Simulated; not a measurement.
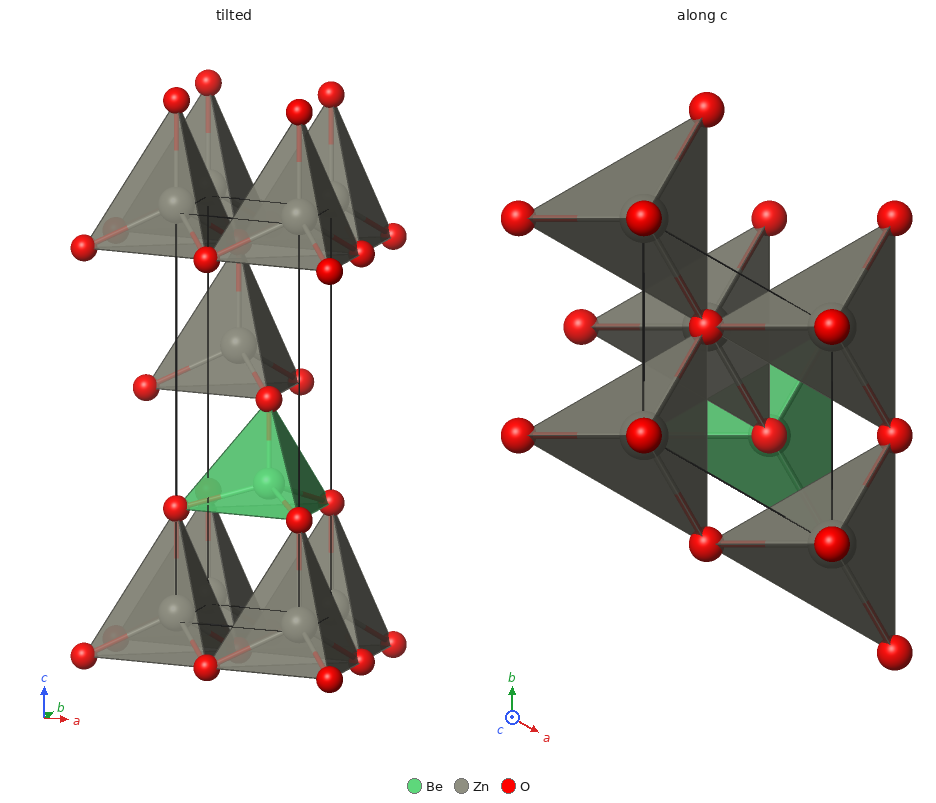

Crystal structure, polyhedral style, seen slightly off an axis and along the c axis. One conventional unit cell is outlined, and atoms on its boundary appear in each equivalent place. Some neighbours outside the box are added. Cell: a = 3.07 Å, b = 3.07 Å, c = 7.71 Å, α = 90.00°, β = 90.00°, γ = 120.00°.

The cell started as a structure type filled with these elements by a generator (whether the compound takes this form wasn't checked). Earlier steps of the study, as a rule a relaxation of our own, may have changed the cell and positions, so they can lie some per cent off the listed ones. It was run through an electronic-structure code as a DFT input.

What is this?

Answer. The solid is BeZn$_{2}$O$_{3}$. The structure has P3m1 (No. 156) symmetry and a primitive hexagonal lattice. There are 6 atoms in the cell: 1 Be, 2 Zn, 3 O. The polyhedra are BeO4 tetrahedra and ZnO4 tetrahedra; they share corners. Each Be atom has four O in a distorted tetrahedral arrangement at about 1.6 to 1.8 Å around it. Zn bonds to four O in a distorted tetrahedral arrangement at about 2.0 Å. O takes three kinds of site: 1b with four Zn in a distorted tetrahedral arrangement at about 2.0 Å; 1c with three Zn and one Be in a distorted tetrahedral arrangement (about 2.0 Å to Zn, 1.6 Å to Be); 1a with three Be and one Zn in a distorted tetrahedral arrangement (about 1.8 Å to Be, 2.0 Å to Zn). The bonds build a three-dimensional framework.

All computed values are from DFT PBE, scalar-relativistic, plane waves, PAW. Settings: wavefunction cutoff 420 eV, k-points on a 12×12×4 grid, Gaussian smearing of 0.02 eV, no spin polarisation.

Is it conducting or gapped at this level?

Answer. A semiconductor at this level, with a gap of 1.50 eV, direct.

What are the atomic charges by Bader's partition?

Answer. Be +1.73 e; Zn +1.19 to +1.22 e; O -1.56 to -1.21 e.

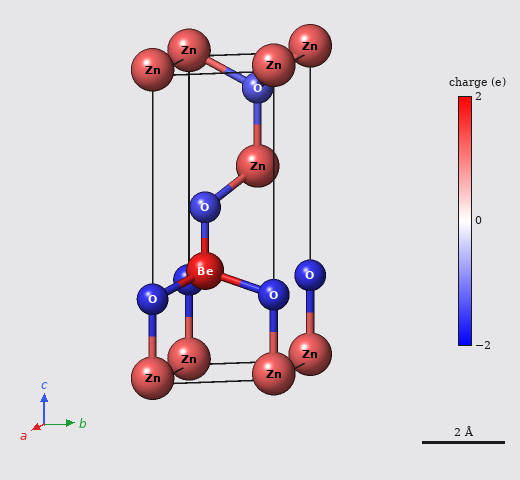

The atoms coloured by those charges. The run's cell of 6 atoms is drawn.

Is this an equilibrium geometry for the method given?

Answer. Yes. All forces vanish to within 0.01 eV/Å. The pressure is 0.0 GPa, close to zero.

The PBE single point behind this (6 atoms in its input) needed 3.7 min (wall time) on one thread of Intel Xeon at 2.5 GHz (Skylake/Cascade Lake), with a peak memory of 0.54 GiB. Command: `dft run input.yaml --threads 1 --pin off --max-ram 2560MiB --backend cpu --events-out ev --progress --plain --runs-dir out`. The host was shared, so the time is rough. The program was a development build.
